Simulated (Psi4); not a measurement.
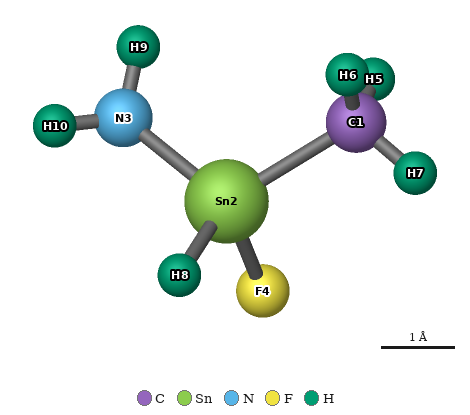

**Figure 1.** The structure as given in the input (ball-and-stick view, seen at a tilt; atoms are numbered from 1 in the order of the input). Sticks mark near contacts. Bond lengths as drawn: C–H 1.09 Å, C–Sn 2.12 Å, F–Sn 1.93 Å, H–N 1.01 Å, H–Sn 1.70 Å and N–Sn 2.00 Å.

# CH6FNSn: single-point calculation

CH6FNSn, SMILES [CH3][SnH]([NH2])[F], computed with B3LYP/def2-TZVPD, RKS, core potentials def2 (Psi4 1.11).

The geometry comes from this level: PBE0-D4/def2-TZVP.

## The input (job.inp)
```
memory 1600 mb

molecule geom {
  C     -1.023300     1.186900     0.305600
  Sn    -0.012600    -0.424100    -0.632800
  N      1.522200    -1.085200     0.465800
  F     -1.308600    -1.855400    -0.593400
  H     -1.191500     0.935400     1.352900
  H     -0.432400     2.100700     0.242800
  H     -1.985300     1.342500    -0.181300
  H      0.413300    -0.329300    -2.280300
  H      1.719700    -0.610700     1.333200
  H      2.381600    -1.312000    -0.009700
  symmetry c1
}

set globals {
  basis def2-TZVPD
  puream true
  scf_type df
  dft_radial_points 99
  dft_spherical_points 590
}

E, wfn = energy('b3lyp', return_wfn=True)
```

Command:
```bash
psi4 job.inp job.out -n 1
```

## Log
```
Psi4 1.11 release

   => Loading Basis Set <=

    Name: DEF2-TZVPD
    Role: ORBITAL
    Keyword: BASIS

    !!!  WARNING: ECP capability is in beta. Please check occupations closely.  !!!

         ---------------------------------------------------------
                                   SCF
                              RKS Reference
                        1 Threads,   1525 MiB Core
         ---------------------------------------------------------

  ==> Geometry <==

    Molecular point group: c1
    Full point group: C1

    Geometry (in Angstrom), charge = 0, multiplicity = 1:

       Center              X                  Y                   Z               Mass
    ------------   -----------------  -----------------  -----------------  -----------------
         C           -0.927227150297     1.683594610818     0.753078628619    12.000000000000
         SN           0.083472849703     0.072594610818    -0.185321371381   119.902201630000
         N            1.618272849703    -0.588505389182     0.913278628619    14.003074004430
         F           -1.212527150297    -1.358705389182    -0.145921371381    18.998403162730
         H           -1.095427150297     1.432094610818     1.800378628619     1.007825032230
         H           -0.336327150297     2.597394610818     0.690278628619     1.007825032230
         H           -1.889227150297     1.839194610818     0.266178628619     1.007825032230
         H            0.509372849703     0.167394610818    -1.832821371381     1.007825032230
         H            1.815772849703    -0.114005389182     1.780678628619     1.007825032230
         H            2.477672849703    -0.815305389182     0.437778628619     1.007825032230

  Running in c1 symmetry.

  Rotational constants: A =      0.14763  B =      0.13634  C =      0.09094 [cm^-1]
  Rotational constants: A =   4425.86510  B =   4087.37324  C =   2726.27992 [MHz]
  Nuclear repulsion =  216.502207719869176

  Charge       = 0
  Multiplicity = 1
  Electrons    = 50
  Nalpha       = 25
  Nbeta        = 25

  ==> Algorithm <==

  SCF Algorithm Type is DF.
  DIIS enabled.
  MOM disabled.
  Fractional occupation disabled.
  Guess Type is SAD.
  Energy threshold   = 1.00e-06
  Density threshold  = 1.00e-06
  Integral threshold = 1.00e-12

  ==> Primary Basis <==

  Basis Set: DEF2-TZVPD
    Blend: DEF2-TZVPD
    Number of shells: 88
    Number of basis functions: 224
    Number of Cartesian functions: 252
    Spherical Harmonics?: true
    Max angular momentum: 3

  Core potential: DEF2-TZVPD
    Number of shells: 4
    Number of ECP primitives: 18
    Number of ECP core electrons: 28
    Max angular momentum: 3

  ==> DFT Potential <==

   => LibXC <=

    Version 7.1.2

   => Composite Functional: B3LYP <=

    B3LYP Hyb-GGA Exchange-Correlation Functional

    Deriv               =              1
    GGA                 =           TRUE
    Meta                =          FALSE

    Exchange Hybrid     =           TRUE
    MP2 Hybrid          =          FALSE

   => Exchange Functionals <=

    0.0800   Slater exchange
    0.7200         Becke 88

   => Exact (HF) Exchange <=

    0.2000               HF

   => Correlation Functionals <=

    0.1900   Vosko, Wilk & Nusair (VWN5_RPA)
    0.8100   Lee, Yang & Parr

   => LibXC Density Thresholds  <==

    XC_HYB_GGA_XC_B3LYP:  1.00E-15

   => Molecular Quadrature <=

    Radial Scheme          =       TREUTLER
    Pruning Scheme         =           NONE
    Nuclear Scheme         =       TREUTLER

    Blocking Scheme        =         OCTREE
    BS radius alpha        =              1
    Pruning alpha          =              1
    Radial Points          =             99
    Spherical Points       =            590
    Total Points           =         557283
    Total Blocks           =           3954
    Max Points             =            256
    Max Functions          =            219
    Weights Tolerance      =       1.00E-15

   => Loading Basis Set <=

    Name: (DEF2-TZVPD AUX)
    Role: JKFIT
    Keyword: DF_BASIS_SCF

  ==> Integral Setup <==

  DFHelper Memory: AOs need 0.218 GiB; user supplied 0.218 GiB.
  SCF_SUBTYPE=INCORE selected. In-core MEM_DF algorithm will be used.
  Using in-core AOs.

  ==> MemDFJK: Density-Fitted J/K Matrices <==

    J tasked:                   Yes
    K tasked:                   Yes
    wK tasked:                   No
    Memory [MiB]:               223
    Algorithm:                 Core
    Schwarz Cutoff:           1E-12
    Mask sparsity (%):       2.1126
    Fitting Condition:        1E-10

   => Auxiliary Basis Set <=

  Basis Set: (DEF2-TZVPD AUX)
    Blend: DEF2-UNIVERSAL-JKFIT
    Number of shells: 157
    Number of basis functions: 555
    Number of Cartesian functions: 704
    Spherical Harmonics?: true
    Max angular momentum: 5

  Cached 33.3% of DFT collocation blocks in 0.891 [GiB].

  Minimum eigenvalue in the overlap matrix is 3.1330168149E-05.
  Reciprocal condition number of the overlap matrix is 3.1093725443E-06.
    Using symmetric orthogonalization.

  ==> Pre-Iterations <==

  SCF Guess: Superposition of Atomic Densities via on-the-fly atomic UHF (no occupation information).

   -------------------------
    Irrep   Nso     Nmo
   -------------------------
     A        224     224
   -------------------------
    Total     224     224
   -------------------------

  ==> Iterations <==

                           Total Energy        Delta E     RMS |[F,P]|

   @DF-RKS iter SAD:  -409.02839910962530   -4.09028e+02   0.00000e+00
   @DF-RKS iter   1:  -409.99345148466597   -9.65052e-01   6.14027e-03 ADIIS/DIIS
   @DF-RKS iter   2:  -408.60493873087506    1.38851e+00   9.01045e-03 ADIIS/DIIS
   @DF-RKS iter   3:  -410.74658854135362   -2.14165e+00   1.75681e-03 ADIIS/DIIS
   @DF-RKS iter   4:  -410.80174575307973   -5.51572e-02   7.91904e-04 ADIIS/DIIS
   @DF-RKS iter   5:  -410.81486842880804   -1.31227e-02   2.30765e-04 ADIIS/DIIS
   @DF-RKS iter   6:  -410.81604929084000   -1.18086e-03   3.77579e-05 DIIS
   @DF-RKS iter   7:  -410.81607660350119   -2.73127e-05   1.68145e-05 DIIS
   @DF-RKS iter   8:  -410.81608047913375   -3.87563e-06   5.63364e-06 DIIS
   @DF-RKS iter   9:  -410.81608098338307   -5.04249e-07   1.64370e-06 DIIS
   @DF-RKS iter  10:  -410.81608103198823   -4.86052e-08   1.84027e-07 DIIS
  Energy and wave function converged.

  ==> Post-Iterations <==

   Electrons on quadrature grid:
      Ntotal   =   50.0000020100 ; deviation = 2.010e-06

    Orbital Energies [Eh]
    ---------------------

    Doubly Occupied:

       1A    -24.611362     2A    -14.303353     3A    -10.185157
       4A     -5.108888     5A     -3.451485     6A     -3.449369
       7A     -3.448602     8A     -1.122331     9A     -1.039808
      10A     -1.035687    11A     -1.032376    12A     -1.031408
      13A     -1.015746    14A     -0.833543    15A     -0.709121
      16A     -0.511979    17A     -0.487438    18A     -0.429358
      19A     -0.428705    20A     -0.389018    21A     -0.380260
      22A     -0.373505    23A     -0.346095    24A     -0.315302
      25A     -0.266967

    Virtual:

      26A     -0.026038    27A     -0.005036    28A     -0.003679
      29A      0.009096    30A      0.044033    31A      0.052305
      32A      0.057658    33A      0.064446    34A      0.073558
      35A      0.076806    36A      0.081975    37A      0.093737
      38A      0.104109    39A      0.111703    40A      0.126355
      41A      0.137925    42A      0.141587    43A      0.143405
      44A      0.153209    45A      0.172631    46A      0.175247
      47A      0.181616    48A      0.189345    49A      0.204372
      50A      0.221013    51A      0.235879    52A      0.242124
      53A      0.244706    54A      0.254255    55A      0.258454
      56A      0.269042    57A      0.272502    58A      0.275193
      59A      0.279306    60A      0.283807    61A      0.300394
      62A      0.308546    63A      0.312045    64A      0.319880
      65A      0.330269    66A      0.342443    67A      0.346400
      68A      0.359133    69A      0.361768    70A      0.383245
      71A      0.391935    72A      0.404166    73A      0.405818
      74A      0.418435    75A      0.421953    76A      0.446460
      77A      0.456037    78A      0.470772    79A      0.490928
      80A      0.495858    81A      0.516598    82A      0.522521
      83A      0.541513    84A      0.567266    85A      0.577948
      86A      0.599960    87A      0.616909    88A      0.621831
      89A      0.652829    90A      0.665068    91A      0.671770
      92A      0.683366    93A      0.688135    94A      0.695990
      95A      0.709578    96A      0.721557    97A      0.723021
      98A      0.729226    99A      0.757647   100A      0.797963
     101A      0.819615   102A      0.837684   103A      0.844055
     104A      0.854740   105A      0.883378   106A      0.910999
     107A      0.964358   108A      0.991342   109A      1.004702
     110A      1.016685   111A      1.022815   112A      1.046586
     113A      1.084361   114A      1.093005   115A      1.112772
     116A      1.126884   117A      1.146924   118A      1.163634
     119A      1.179678   120A      1.216958   121A      1.249565
     122A      1.259489   123A      1.323729   124A      1.345147
     125A      1.358147   126A      1.398878   127A      1.404176
     128A      1.498580   129A      1.537014   130A      1.570745
     131A      1.599236   132A      1.722593   133A      1.756772
     134A      1.767740   135A      1.784428   136A      1.798589
     137A      1.806713   138A      1.812874   139A      1.956995
     140A      1.968928   141A      1.982694   142A      1.990694
     143A      2.111279   144A      2.127373   145A      2.150268
     146A      2.210502   147A      2.226835   148A      2.242109
     149A      2.286793   150A      2.304337   151A      2.315978
     152A      2.322252   153A      2.336712   154A      2.346451
     155A      2.356751   156A      2.415972   157A      2.457105
     158A      2.460094   159A      2.487297   160A      2.521736
     161A      2.545444   162A      2.578813   163A      2.606180
     164A      2.632942   165A      2.671018   166A      2.714258
     167A      2.744568   168A      2.760449   169A      2.789487
     170A      2.837255   171A      2.872268   172A      2.911256
     173A      2.931006   174A      3.140502   175A      3.158224
     176A      3.184149   177A      3.236316   178A      3.265185
     179A      3.295325   180A      3.324713   181A      3.355259
     182A      3.500331   183A      3.533466   184A      3.590413
     185A      3.598157   186A      3.616336   187A      3.791967
     188A      3.974292   189A      4.119613   190A      4.201913
     191A      4.304448   192A      4.312949   193A      4.323753
     194A      4.325208   195A      4.342592   196A      4.427959
     197A      4.533702   198A      4.797680   199A      4.829700
     200A      4.847060   201A      4.971403   202A      5.143744
     203A      5.376693   204A      5.769449   205A      6.927902
     206A      6.928461   207A      6.929702   208A      6.933723
     209A      6.985719   210A      6.987696   211A      7.054591
     212A      8.520641   213A      8.523479   214A      8.584150
     215A      8.593975   216A      8.788790   217A     22.298200
     218A     31.994869   219A     36.843979   220A     37.111328
     221A     37.165845   222A     37.234348   223A     57.166528
     224A    113.034030

    Final Occupation by Irrep:
              A
    DOCC [    25 ]
    NA   [    25 ]
    NB   [    25 ]

  @DF-RKS Final Energy:  -410.81608103198823

   => Energetics <=

    Nuclear Repulsion Energy =            216.5022077198691761
    One-Electron Energy =               -1077.0672279470811645
    Two-Electron Energy =                 484.7947331560462203
    DFT Exchange-Correlation Energy =     -35.0457939608224436
    Empirical Dispersion Energy =           0.0000000000000000
    VV10 Nonlocal Energy =                  0.0000000000000000
    Total Energy =                       -410.8160810319882330

Computation Completed

Properties will be evaluated at   0.000000,   0.000000,   0.000000 [a0]

Properties computed using the SCF density matrix

 Multipole Moments:

 ------------------------------------------------------------------------------------
     Multipole            Electronic (a.u.)      Nuclear  (a.u.)        Total (a.u.)
 ------------------------------------------------------------------------------------

 L = 1.  Multiply by 2.5417464519 to convert [e a0] to [Debye]
 Dipole X            :          4.2531296           -3.4581185            0.7950110
 Dipole Y            :          0.4628852            0.8646074            1.3274926
 Dipole Z            :        -16.2663476           16.3717017            0.1053541
 Magnitude           :                                                    1.5509283

 ------------------------------------------------------------------------------------

	total time  =         64 seconds =       1.07 minutes

    Psi4 run time: 0:01:04.36
```

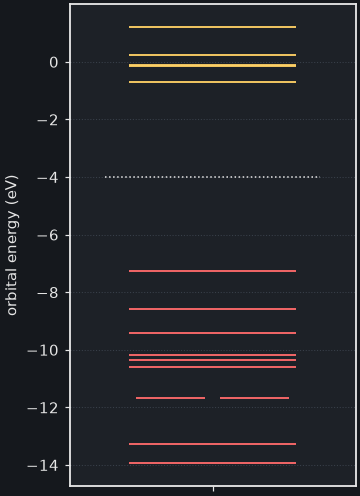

**Figure 2.** Orbital energies near the frontier; the dotted line parts filled from empty levels, and levels within 0.02 eV of each other stand side by side. Highest filled −7.26 eV, lowest empty −0.71 eV, 6.55 eV apart.

## Key numbers

```tsv
quantity	value
outcome	converged
total energy	−410.816081 hartree
basis functions	224
HOMO	−7.26 eV
LUMO	−0.71 eV
dipole moment	3.94 D
hardware	1 thread of Intel Xeon @ 2.50GHz (Skylake/Cascade Lake), 16 GiB of memory available, shared host
wall time	66 s
peak memory	1.4 GiB
```
